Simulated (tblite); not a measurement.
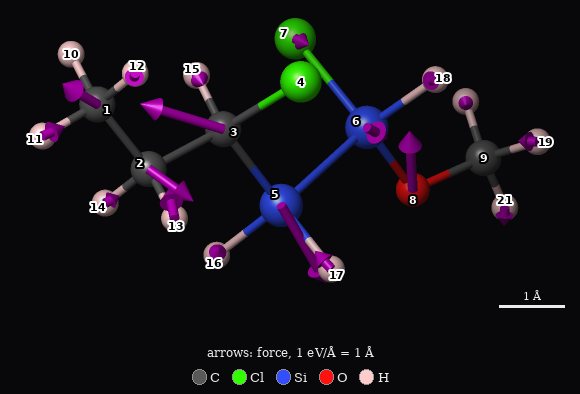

Starting geometry of C₄H₁₂Cl₂OSi₂ with the computed forces as purple arrows. The picture is a ball-and-stick view, seen from a free direction.

The calculation used tblite, GFN2-xTB geometry optimisation, gas phase. 

Q: Is this structure relaxed? If not, where do the atoms go?

A: It isn't relaxed: the largest force vector, on a Si atom, is 1.72 eV/Å. The final displacements have little in common with the starting forces (cosine between the two patterns 0.14). After 100 geometry steps the energy has fallen by 0.302 eV. An H atom moves most after the best rigid fit: 0.59 Å. By element the largest moves are H 0.59 Å, Cl 0.53 Å, O 0.44 Å, Si 0.40 Å, C 0.25 Å. Near-neighbour distances that change, for instance: C–Si 1.864 → 1.916 Å, O–Si 1.671 → 1.621 Å, C–C 1.547 → 1.516 Å, C–H 1.115 → 1.091 Å. Bond angles that change, for instance: Si–Si–O 111.8° → 97.9°, Si–O–C 119.4° → 129.6°, Si–Si–H 112.3° → 121.9°. Among other motions, groups turn about O–Si by about 25°. The run took 1.2 s on 1 thread of Arm Neoverse V2, on a shared host.
